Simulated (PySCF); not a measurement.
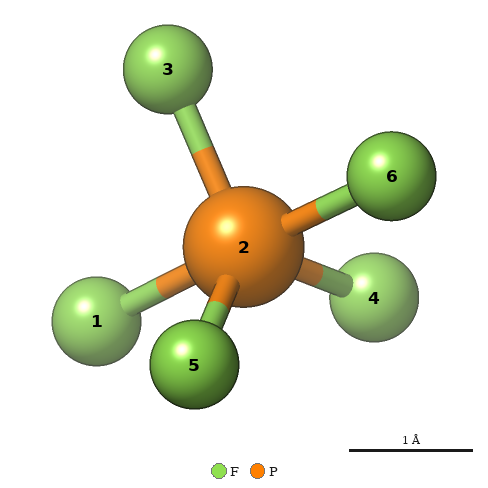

Orthographic view. Distant atoms are faded towards the background colour. Geometry: a frame of a GFN2-xTB molecular-dynamics simulation, not a minimum.

Write a Z-matrix (Å, degrees) in the order of the atom numbers, with these reference atoms: 2 to 1; 3 to 2, 1; 4 to 2, 3, 1; 5 to 2, 4, 1; 6 to 2, 5, 1.

```
F  
P    1   1.630
F    2   1.591   1    89.0
F    2   1.552   3   115.2   1    91.3
F    2   1.540   4   120.7   1    90.1
F    2   1.587   5    91.8   1  -178.2
```

Cost: the PBE0/pcSseg-1 NMR shielding run behind this (6 atoms in its input) took 15 s of wall time on one thread (processor not recorded).
